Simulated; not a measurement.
# Cd chain started as a dimerised line: period, moment and channels by functional, part 3 of 4

How many channels does the Cd chain started as a dimerised line carry, and how sure is the answer?

DFT PBE, plane waves, PAW; relaxation of a chain's period (the session's first sound run).

So far, conductance of the lead as this run defines it (G₀): step 3 (bands of the perfect wire, level PBE, cutoff 420 eV) 9.4e-9; step 5 (the perfect wire, level PBEsol, cutoff 420 eV) 0.00756; step 7 (bands of the perfect wire, level r2SCAN, cutoff 500 eV) 3.6e-4.

## Step 8: The relaxed wire

This step: DFT LDA, plane waves, PAW; relaxation of a chain's period.

The relaxation is repeated under another functional. LDA has no gradient terms and tends to overbind, so it marks the short end of the likely bond lengths.

Contents of input.yaml:

```yaml
crystal:
  lattice:
    - [7.5, 0.0, 0.0]
    - [0.0, 7.5, 0.0]
    - [0.0, 0.0, 5.472]
  atoms:
    - { symbol: Cd, position: [0.5, 0.5, 0.0], spin: 0.5 }
    - { symbol: Cd, position: [0.5, 0.5, 0.45], spin: 0.5 }
magnetization:
  spin_polarized: true
kpoints:
  mp_grid: { grid: [1, 1, 15] }
scf:
  occupations: { method: fermi_dirac, width: 0.05 }
hamiltonian:
  xc: lda
relax:
  cell: { fix: [a, b, alpha, beta, gamma] }
  max_steps: 60
```

The run is started by

```console
$ dft run input.yaml --threads 4 --pin off --max-ram 8192MiB --backend cpu --events-out ev --progress --plain --runs-dir out
```

Numbers of over 12 decimals in the logs are rounded to 6 here.

The log of the run:

```text
[...]
Crystal: 2 atoms, lattice volume = 307.800 Å³
Basis set: ecut = 420 eV, 6059 PW (Γ)
Bands: 25, of which v1, the nominal top of the filled ones, is band 20 counted from 1 (19 counted from 0)
Symmetry: 16 space group operations
[...]
k-points: 8 of 15
[...]
Starting moments: Σ|m| = 1 μB on 2 of 2 sites
[...]
0.000000      -0.128439       0.000000
        0.000000       0.000000       0.008685
  P = ⅓ Tr σ = -0.0827 GPa (-0.827 kbar)
--- Relaxed structure (5 steps of the walk, 5 accepted, 1 SCFs on fresh bases) ---
[...]
cell:  # Å, volume = 312.1970 Å³
    - [7.5, 0.0, 0.0]
    - [0.0, 7.5, 0.0]
    - [0.0, 0.0, 5.550168]
  atoms:
    - { symbol: Cd, position: [0.5, 0.5, -0.024997] }
    - { symbol: Cd, position: [0.5, 0.5, 0.474997] }
[key lines of the parts left out:]
SCF converged after 5 iterations
Magnetization: -0.0000 μB (20.0000 up, 20.0000 down)
Free energy (F): -16233.451957 eV
Fermi energy:    -0.230432 eV
```

The job ended after 8.9 s (4 threads of Arm Neoverse V2, shared host; peak memory 0.53 GiB).

Relaxation path:

```csv
step,energy less that of the first step (eV),largest force component (eV/Å),pressure (GPa),volume (Å³)
1,0.0000,2.5951,0.49,307.80
2,-0.2111,1.3261,0.45,299.38
3,-0.3306,0.2353,-0.07,311.83
4,-0.3339,0.0873,-0.07,311.63
5,-0.3345,0.0002,-0.08,312.20
6*,-0.3346,0.0003,-0.08,312.20
```

Relaxation steps marked * repeat the geometry before them on a plane-wave basis chosen anew for their cell, so energy and pressure can jump there.

The run keeps the 16 symmetry operations that it works with, so distortions that break them were not tested.

| cell as run | before | after | change |
| --- | --- | --- | --- |
| c (Å) | 5.472 | 5.550 | +1.4 % |

The atoms that moved most (Å, along periodic axes as changes of fractional coordinates times the final cell, across vacuum about the mean position):

| atom | dx | dy | dz | length |
| --- | --- | --- | --- | --- |
| Cd1 | 0.000 | 0.000 | -0.139 | 0.139 |
| Cd2 | 0.000 | 0.000 | 0.139 | 0.139 |

Final coordinates:

```xyz
2
Lattice="7.5000 0.0000 0.0000 0.0000 7.5000 0.0000 0.0000 0.0000 5.5502" Properties=species:S:1:pos:R:3
Cd    3.7500    3.7500   -0.1387
Cd    3.7500    3.7500    2.6363
```

The cell's length comes to 5.550 Å, -14.8 % against the first run, with no moment. The two atoms stand evenly on a line, so the true period is half of it.

## Step 9: The wire at its relaxed period, level LDA, cutoff 420 eV

This step: DFT LDA, plane waves, PAW; channels and complex bands of a perfect chain.

The channels are counted again under LDA, at the period that it gave.

Contents of input.yaml:

```yaml
crystal:
  lattice:
    - [7.5, 0.0, 0.0]
    - [0.0, 7.5, 0.0]
    - [0.0, 0.0, 5.5501680612]
  atoms:
    - { symbol: Cd, position: [0.5, 0.5, 0.975003299] }
    - { symbol: Cd, position: [0.5, 0.5, 0.474996701] }
kpoints:
  mp_grid: { grid: [1, 1, 15] }
  band_path: { path: ["Γ", Z], npoints: 60 }
scf:
  occupations: { method: fermi_dirac, width: 0.05 }
hamiltonian:
  xc: lda
output:
  transmission:
    e_range: [-2, 2]
    de: 0.035
    kmesh: [1, 1]
    reduced_basis: true
    leads: [[0, 0]]
  dos: { projected: true, e_range: [-6, 4] }
```

The log of the run:

```text
Warning: the atoms were moved onto the symmetric positions of the space group found under crystal.symmetry.tolerance 1.0e-5 (fractional; no operation is sought that the atoms, as they stand in a round, miss by more than twice it, and no atom is moved by as much as it), and the run uses the moved positions. Before a round's move an operation carried an atom to 3.66e-5 Å from where it should land, the largest such dist [...]
[...]
k-point 7: bands = [... 16 lower, -9.4908, -9.4908, -4.3530, -4.0188, 1.1986, 1.1986, 1.5655, 1.5655]
--- Transmission ---
  basis      : 497 plane waves across, 7 finite elements along
  points     : 1, standing for a mesh of 1 x 1
[...]
crystal 0  : Cd2, at the sites [0, 0], period 5.5502 Å: whole cells are its period
[...]
filled         : 0.1 meV over the level at which it is neutral
    channels       : 0.000000e0 a spin
[...]
slowest decay  : 0.0165 /Å at (0.0000, 0.0000)
[key lines of the parts left out:]
SCF converged after 6 iterations
Free energy (F): -16233.451957 eV
Fermi energy:    -0.230470 eV
```

Wall time 27 s (4 threads); peak memory 0.63 GiB.

At the computed energy nearest the Fermi level there are 0 channels a spin, and the thermal average gives 0.112 G₀; the gap is 0.19 eV.

Between step 5 and this run (LDA and another cell) the value for the conductance of the lead as this run defines it moves from 0.00756 G₀ to 0.112 G₀.

## Step 10: The series together

Times are for 4 threads of Arm Neoverse V2, shared host. Results by setting:

```
no.   level  conductance of the lead as this run defines it (G₀)  time  memory (GiB)
  1     PBE                                              9.43e-9  33 s          0.65
  2  PBEsol                                             0.007556  26 s          0.67
  3  r2SCAN                                              3.65e-4  53 s           1.3
  4     LDA                                               0.1125  27 s          0.63
```

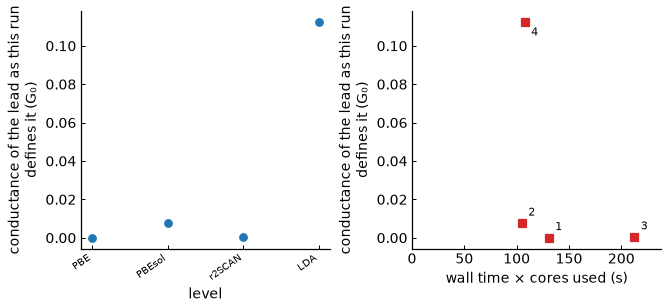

The series as plots; the last panel sets the first result against cost, with the runs numbered as in the table.

## Step 11: The relaxed wire, cutoff 1387.78 eV

This step: DFT PBE, plane waves, norm-conserving; relaxation of a chain's period.

The same functional on other atomic datasets tests how far the result hangs on the treatment of the cores. Against the first PBE run of this kind, the cutoff is 1387.78 eV against 420.

Contents of input.yaml:

```yaml
crystal:
  lattice:
    - [7.5, 0.0, 0.0]
    - [0.0, 7.5, 0.0]
    - [0.0, 0.0, 5.472]
  atoms:
    - { symbol: Cd, position: [0.5, 0.5, 0.0], spin: 0.5 }
    - { symbol: Cd, position: [0.5, 0.5, 0.45], spin: 0.5 }
magnetization:
  spin_polarized: true
kpoints:
  mp_grid: { grid: [1, 1, 15] }
scf:
  occupations: { method: fermi_dirac, width: 0.05 }
hamiltonian:
  xc: pbe
  pseudopotentials: { kind: nc, accuracy: standard }
relax:
  cell: { fix: [a, b, alpha, beta, gamma] }
  max_steps: 60
```

The log of the run:

```text
[...]
Crystal: 2 atoms, lattice volume = 307.800 Å³
Basis set: ecut = 1387.780699 eV, 36145 PW (Γ), exchange–correlation on 192×192×144 points (8 copies of the dense FFT grid, shifted against one another)
Bands: 25, of which v1, the nominal top of the filled ones, is band 20 counted from 1 (19 counted from 0)
Symmetry: 16 space group operations
[...]
0.000000       0.000000       0.007591
  P = ⅓ Tr σ = -0.0990 GPa (-0.990 kbar)
--- Relaxed structure (13 steps of the walk, 13 accepted, 3 SCFs on fresh bases) ---
[...]
cell:  # Å, volume = 366.9787 Å³
    - [7.5, 0.0, 0.0]
    - [0.0, 7.5, 0.0]
    - [0.0, 0.0, 6.524065]
  atoms:
    - { symbol: Cd, position: [0.5, 0.5, -0.025087] }
    - { symbol: Cd, position: [0.5, 0.5, 0.475087] }
[key lines of the parts left out:]
SCF converged after 6 iterations
Magnetization: 0.0000 μB (20.0000 up, 20.0000 down)
Free energy (F): -9540.915847 eV
Fermi energy:    -0.985146 eV
```

It took 2.4 min on 4 threads; peak memory 2.1 GiB; 9.4 min of CPU time.

The cell's length comes to 6.524 Å, +0.1 % against the first run, with no moment. The two atoms stand evenly on a line, so the true period is half of it. That is +19 % against the start, more than a small adjustment.

## Step 12: The relaxed wire

This step: DFT PBE, plane waves, PAW; relaxation of a chain's period.

No moment formed, so a run without spin should agree; this checks it and saves time.

input.yaml, the sections that differ from step 11:

```yaml
crystal:
  lattice:
    - [7.5, 0.0, 0.0]
    - [0.0, 7.5, 0.0]
    - [0.0, 0.0, 5.472]
  atoms:
    - { symbol: Cd, position: [0.5, 0.5, 0.0] }
    - { symbol: Cd, position: [0.5, 0.5, 0.45] }
hamiltonian:
  xc: pbe
# kpoints, scf, relax: as in step 11
# magnetization: removed
```

The log of the run:

```text
[...]
Crystal: 2 atoms, lattice volume = 307.800 Å³
Basis set: ecut = 420 eV, 6059 PW (Γ), exchange–correlation on 108×108×80 points (8 copies of the dense FFT grid, shifted against one another)
Bands: 24, of which v1, the nominal top of the filled ones, is band 20 counted from 1 (19 counted from 0)
Symmetry: 16 space group operations
[...]
k-points: 8 of 15
[...]
-0.152397       0.000000       0.000000
        0.000000      -0.152397       0.000000
        0.000000       0.000000       0.003273
  P = ⅓ Tr σ = -0.1005 GPa (-1.005 kbar)
--- Relaxed structure (11 steps of the walk, 11 accepted, 2 SCFs on fresh bases) ---
[...]
cell:  # Å, volume = 366.4907 Å³
    - [7.5, 0.0, 0.0]
    - [0.0, 7.5, 0.0]
    - [0.0, 0.0, 6.515390]
  atoms:
    - { symbol: Cd, position: [0.5, 0.5, -0.025020] }
    - { symbol: Cd, position: [0.5, 0.5, 0.475020] }
[key lines of the parts left out:]
SCF converged after 5 iterations
Free energy (F): -16507.662875 eV
Fermi energy:    -0.993033 eV
```

The job ended after 9 s (4 threads; peak memory 0.56 GiB; 33 s of CPU time).

The cell's length comes to 6.515 Å, -0.0 % against the first run, with spin left out. The two atoms stand evenly on a line, so the true period is half of it. That is +19 % against the start, more than a small adjustment.

## Step 13: Comparing the runs

Times are for 4 threads of Arm Neoverse V2, shared host. The series side by side:

```csv
no.,level,cell length along the wire (Å),time,memory (GiB)
1,PBE,6.515,22 s,0.64
2,PBEsol,5.678,11 s,0.59
3,r2SCAN,5.705,39 s,1.2
4,LDA,5.550,8.9 s,0.53
5,"PBE, NC files",6.524,2.4 min,2.1
6,"PBE, no spin",6.515,9 s,0.56
```

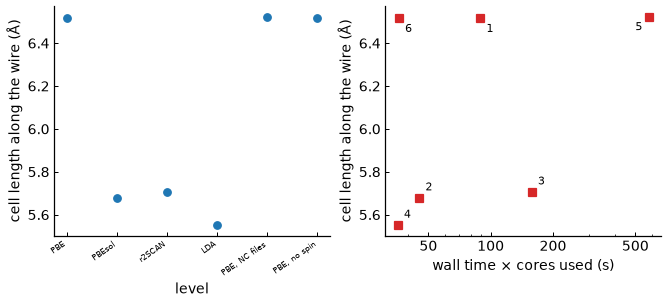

The series as plots; the last panel sets the first result against cost, with the runs numbered as in the table.

## Step 14: With spin-orbit coupling

This step: DFT PBE, plane waves, fully relativistic PAW; channels of a perfect chain with spin-orbit coupling.

Spin-orbit coupling mixes the spins and splits bands that cross or touch without it, so it can open or close channels. Fully relativistic datasets take the place of the scalar ones. The window is narrow, since spinor matrices are twice as large.

Contents of input.yaml:

```yaml
crystal:
  lattice:
    - [7.5, 0.0, 0.0]
    - [0.0, 7.5, 0.0]
    - [0.0, 0.0, 6.5154171343]
  atoms:
    - { symbol: Cd, position: [0.5, 0.5, 0.97498068] }
    - { symbol: Cd, position: [0.5, 0.5, 0.47501932] }
kpoints:
  mp_grid: { grid: [1, 1, 13] }
  band_path: { path: ["Γ", Z], npoints: 60 }
scf:
  occupations: { method: fermi_dirac, width: 0.05 }
hamiltonian:
  xc: pbe
  pseudopotentials: { kind: paw_fr }
output:
  transmission:
    e_range: [-0.42, 0.42]
    de: 0.035
    kmesh: [1, 1]
    reduced_basis: false
    leads: [[0, 0]]
magnetization:
  noncollinear: true
  spin_orbit: true
```

The log of the run:

```text
[...]
non-collinear run that drives no moment, with spin-orbit: no starting moment large enough to seed its density (crystal.atoms[].spin), no starting occupations that ask for one, no magnetisation constraint and no magnetic field, so the semilocal B_xc is pinned to zero
Crystal: 2 atoms, lattice volume = 366.492 Å³
Basis set: ecut = 420 eV, 7133 PW (Γ)
Bands: 48, of which v1, the nominal top of the filled ones, is band 40 counted from 1 (39 counted from 0)
Symmetry: 16 space group operations + 16 with time reversal
[...]
k-points: 7 of 13
Projection manifold: j_resolved (fully-relativistic pseudo-atomic orbitals)
[...]
SCF iter   1: F=—  HF=-16513.027612 eV  |F-HF|=—  |Δ(HF+E_count)|=         —  Δρ=2.87e-3  dr2=5.23e-2  dr2_m=0.00e0 (ungated)  ethr=1.08e-4  |M|=0.00e0 ∫|m|=0.00e0 μB  |m|>n=0.0e0 m-floor=0.0e0 τ_xc=0.0e0  β_m=0.30  ⟨swp⟩=1.7  Hψ=1073  notcnv=0
[...]
spin=Noncollinear: Resta preconditioning applied to the charge; magnetization (m_x, m_y, m_z) channels mix plain (no charge-response kernel on spin).
SCF iter   2: F=—  HF=-16513.023918 eV  |F-HF|=—  |Δ(HF+E_count)|=   3.69e-3  Δρ=2.02e-3  dr2=2.65e-2  dr2_m=0.00e0 (ungated)  ethr=9.02e-5  |M|=0.00e0 ∫|m|=0.00e0 μB  |m|>n=0.0e0 m-floor=0.0e0 τ_xc=0.0e0  β_m=0.65  ⟨swp⟩=1.0  Hψ=168  notcnv=0
[...]
SCF iter   6: F=-16513.021898 eV  HF=-16513.021898 eV  |F-HF|=8.06e-9  |Δ(HF+E_count)|=   4.54e-8  Δρ=3.69e-6  dr2=5.41e-8  dr2_m=0.00e0 (ungated)  ethr=1.72e-10  |M|=0.00e0 ∫|m|=0.00e0 μB  |m|>n=0.0e0 m-floor=0.0e0 τ_xc=0.0e0  ⟨swp⟩=4.1  Hψ=603  notcnv=0
SCF 1 converged in 6 iterations: F = -16513.021898 eV  dr2 = 5.41e-8
[...]
transmission: 9 of 9 steps passed
Second SCF, for the conductance: iteration 1, dr2 6.546e-7 eV
Second SCF, for the conductance: iteration 2, dr2 3.045e-7 eV
Second SCF, for the conductance: iteration 3, dr2 2.190e-8 eV
transmission: 9 of 9 steps passed
SCF converged after 6 iterations
Magnetization: |M| = 0.0000 μB,  M = (+0.0000, +0.0000, +0.0000) μB
Absolute magnetization: 0.0000 μB (∫|m|)
  site 0: m = (+0.0000, +0.0000, +0.0000) μB, |m| = 0.0000 μB  (R = 1.34 Å)
  site 1: m = (+0.0000, +0.0000, +0.0000) μB, |m| = 0.0000 μB  (R = 1.34 Å)
Free energy (F): -16513.021898 eV
[...]
Internal energy: -16513.021889 eV  (E = F + TS)
E sigma→0 (E₀):  -16513.021894 eV
Entropy (-TS):   -0.000010 eV (-0.005 meV/atom)
Fermi energy:    -1.000826 eV
[...]
--- Band table (eV; the first three rows and the last of 7) ---
  k-point 0: bands = [... 36 lower, -4.8480, -4.8480, -1.4893, -1.4893, -0.5126, -0.5126, 0.1346, 0.1346, ... 4 higher]
  k-point 1: bands = [... 36 lower, -4.8281, -4.8281, -1.7660, -1.7660, -0.1861, -0.1861, 0.1584, 0.1584, ... 4 higher]
  k-point 2: bands = [... 36 lower, -4.7682, -4.7682, -2.2343, -2.2343, 0.2294, 0.2294, 0.3729, 0.3729, ... 4 higher]
  k-point 6: bands = [... 36 lower, -4.1053, -4.1053, -3.8256, -3.8256, 0.9594, 0.9594, 1.1108, 1.1108, ... 4 higher]
--- Transmission ---
  basis      : 497 plane waves across, 9 finite elements along
  points     : 1, standing for a mesh of 1 x 1
[...]
crystal 0  : Cd2, at the sites [0, 0], period 6.5154 Å: whole cells are its period
[...]
channels       : 0.000000e0 of both spins
    conductance    : none, crystal 0 has no channel at the energies, or these end too early or step too widely for 300 K: set another output.transmission.e_range or a lower de, or, where they end at an eighth of basis.ecutwfc, a higher one
    slowest decay  : 0.0583 /Å at (0.0000, 0.0000)
```

Wall time 22 min (4 threads); peak memory 4.8 GiB.

This step gave:

- slowest decay in the lead at the energy nearest the Fermi level: 0.0583 Å⁻¹
- channels at the energy nearest the Fermi level, both spins: 0
- band gap: 0.9767 eV

The open channels of the lead, both spins stays at 0 for energy from -0.42 to 0.42 eV.

(Continued in part 4 of 4.)

[Logs are printed without paths, hosts, clocks, repeated set-up lines and the standing remarks that a program may print on its own settings, such as how far it seeks lower states.]

[Hosts, paths, dates, database ids (printed as entryN), source tags and the programs' standing remarks are cut or masked in the printed files.]
